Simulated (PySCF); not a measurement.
CH₁₄N₂OSi₄ (SMILES CN[SiH2]O[SiH2]N([SiH3])[SiH3])

Input

```
{"job": {"kind": "nmr", "xc": "PBE0", "basis": "pcSseg-1"}, "charge": 0, "multiplicity": 1}
C      3.972694    -0.862311    -0.849164
N      2.578724    -0.543167    -0.672183
Si     1.994708     0.507028     0.544442
O      0.387565     0.450074     0.351464
Si    -0.963108     1.307925     0.525479
N     -2.225027     0.214034     0.075493
Si    -3.841066     0.838665     0.176855
Si    -1.781658    -1.415175    -0.365533
H      4.172566    -1.128014    -1.888740
H      4.564048     0.013743    -0.594372
H      4.301687    -1.689917    -0.210991
H      1.968276    -1.286347    -0.979815
H      2.252022     0.124989     1.940000
H      2.503764     1.852381     0.275449
H     -1.086189     1.722931     1.923016
H     -0.922008     2.456710    -0.376994
H     -4.182457     1.076095     1.583563
H     -4.735262    -0.146809    -0.423732
H     -3.895633     2.109223    -0.549989
H     -3.038972    -2.103644    -0.663623
H     -0.930328    -1.394449    -1.557821
H     -1.104758    -2.084578     0.747985
```

Run with:

```sh
OMP_NUM_THREADS=1 python probes_run.py task.json out
```

Geometry: GFN2-xTB.

All numbers below come from PBE0/pcSseg-1, SCF density, gas phase, non-relativistic (PySCF).

What will maps of the electron density and electron localisation function show?

Answer. Si–O (1.61 Å): ρ is about 1.2 e/Å³ halfway; the ELF peaks at about 0.85 between the atoms: a polar covalent bond.
Si–N (1.73 Å): ρ at the midpoint is about 1.1 e/Å³; the ELF peaks at about 0.90 between the atoms (a shared but strongly polarised pair).
Si–H (1.46 Å): ρ at the midpoint is about 0.82 e/Å³; the ELF climbs to about 1 towards the hydrogen, as it does in any bond to H.

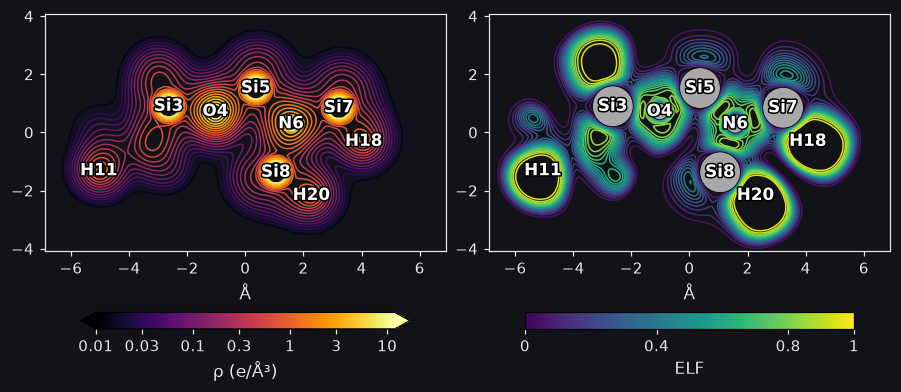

Computed electron density and electron localisation function on the plane of atoms O4, Si5 and N6, in this order. Grey discs cover the atomic cores in the ELF map. 

Run time: the PBE0/pcSseg-1 NMR shielding run behind this (22 atoms in its input) took 46 s of wall time on one thread of Intel Xeon 6975P-C, with a peak memory of 1 GiB. The host was shared, so the time is rough.
